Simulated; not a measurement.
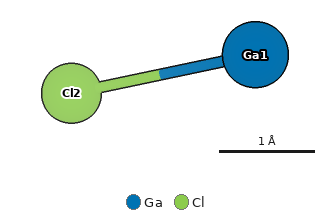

*The structure as given in the input (ball-and-stick view, seen at a tilt; atoms are numbered from 1 in the order of the input). Sticks mark near contacts.*

## Single-point calculation, with input and output: GaCl

System: GaCl.
Method: r2SCAN/def2-TZVPP, RKS.

The geometry was optimised with PBE0/def2-SVP.

The input:
```yaml
basis:
  gaussian:
    orbitals: def2-TZVPP
crystal:
  periodic: [false, false, false]
  atoms:
    - {symbol: Ga, position_ang: [0.048771, 0.672506, 0.105064]}
    - {symbol: Cl, position_ang: [1.361529, -1.033206, 0.636436]}
hamiltonian:
  xc: {name: r2SCAN}
```

Run on 1 thread of Arm Neoverse V2, 24 GiB of memory available, shared host.

Run as:
```bash
dft run input.yaml --threads 1 --pin off --max-ram 3480MiB --events-out events.jsonl --progress --plain --runs-dir runs
```

Log:
```
Functional definition: r2SCAN
  name "r2SCAN"
  parameter k0 = 0.174
  parameter k1 = 0.065
  parameter a1 = 4.9479
  exchange = r2scan_x(k0 = k0, k1 = k1, a1 = a1)
  correlation = r2scan_c
662 factors; their error is unknown
mean field evaluation 1: about -64900.5377 eV, gradient 2.4e1 eV
mean field evaluation 2: about -64896.4883 eV, gradient 4.8e1 eV
mean field evaluation 4: about -64901.5651 eV, gradient 1.7e0 eV
mean field evaluation 8: about -64901.5672 eV, gradient 2.7e-2 eV
mean field evaluation 16: about -64901.5479 eV, gradient 2.0e-5 eV
mean field -64901.54786993 eV, -2385.0878923706 hartree, gradient 2.0e-5 eV, S^2 0.000000; 0 other end points of the search recorded, 0 dependent functions left out
reference -64901.54787754 eV, -2385.0878926504 hartree; 24, 24 occupied and 66, 66 virtual orbitals, 662 factors
Total energy: -64901.54787754 eV, -2385.0878926504 hartree
```

Key numbers:

- outcome: converged
- total energy: −2385.087893 hartree
- basis functions: 90
- SCF solution under orbital rotations: stable
- wall time: 2.5 s
- peak memory: 0.11 GiB
